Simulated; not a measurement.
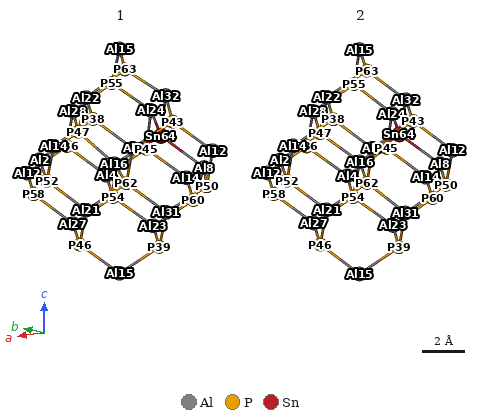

Two geometries of a defect cell of composition Al$_{32}$P$_{31}$Sn (cell charge +1), drawn at one scale. One is the start of a relaxation, the other its converged end. Style: ball-and-stick. Shown: the atoms within 5.8 Å of the atom that moves most (axes of the cell of the calculation (origin shifted)), from a free direction.

The calculation used DFT, PBEsol, PAW, plane waves. (plane-wave cutoff 420 eV; k-point mesh 1 × 1 × 1; mesh shifted by (0.25, 0.25, 0.25); collinear spin; atoms relaxed in a fixed cell; force threshold 0.03 eV/Å; at most 80 steps)

### Which one is relaxed?

Structure 1 is the relaxed one. The energy falls by 1.845 eV per cell of the calculation in 3 geometry steps. The largest force component goes from 1.9 to 0.026 eV/Å. The largest moves, 0.28 Å, are those of Al8, Al16 and Al32. Al16 goes along [2 2 −1]. By element the largest moves are Al 0.28 Å, P 0.13 Å, Sn 0.11 Å. The cell doesn't change. Among the contacts that change: Al32–Sn64 2.351 → 2.675 Å, Al24–Sn64 2.371 → 2.674 Å, Al16–Sn64 2.381 → 2.675 Å, Al8–Sn64 2.395 → 2.566 Å. Bond angles that change, for instance: P54–Al16–Sn64 110.5° → 101.3°, Al2–P47–Al16 110.3° → 102.5°, P62–Al16–Sn64 108.3° → 101.3°. The run took 3.4 s on 1 × NVIDIA GB200 with 8 threads of Arm Neoverse-V2, peak memory 1.9 GiB.

Limits of the set-up: the cell is charged, on a uniform background, and energies carry no finite-size correction.
